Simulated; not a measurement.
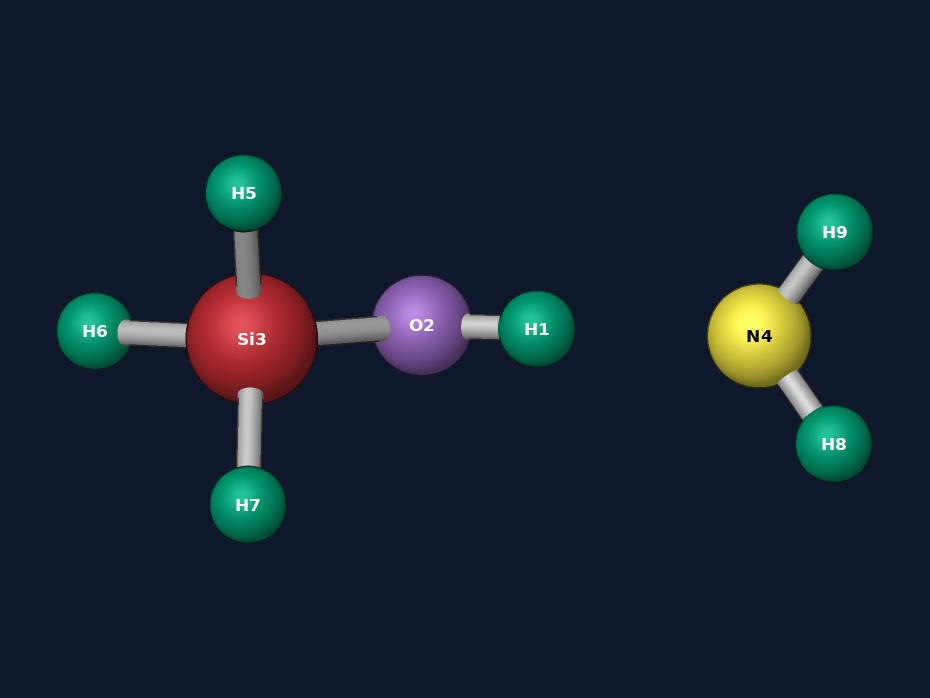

The questions are on Mulliken charges. Charge 0, doublet. The geometry was computed by an optimisation with PBE0-D4/def2-TZVP. Properties computed with UKS PBE0-D4/def2-TZVP.

Q: Which atom carries the highest charge (most positive or least negative)?

A: H1 (0.36 e).

Q: And the lowest?

A: O2 (−0.54 e).

Give the Mulliken charges atom by atom.

| atom | value (e) |
| --- | --- |
| H1 | 0.36 |
| O2 | −0.54 |
| Si3 | 0.32 |
| N4 | −0.48 |
| H5 | −0.06 |
| H6 | −0.04 |
| H7 | −0.06 |
| H8 | 0.25 |
| H9 | 0.25 |

Mulliken values depend strongly on the basis set and can even reverse the polarity of a bond.

The PBE0-D4/def2-TZVP run behind this (9 atoms in its input) took 68 s on 4 threads of AMD EPYC. The host was shared, and the program was a development build.
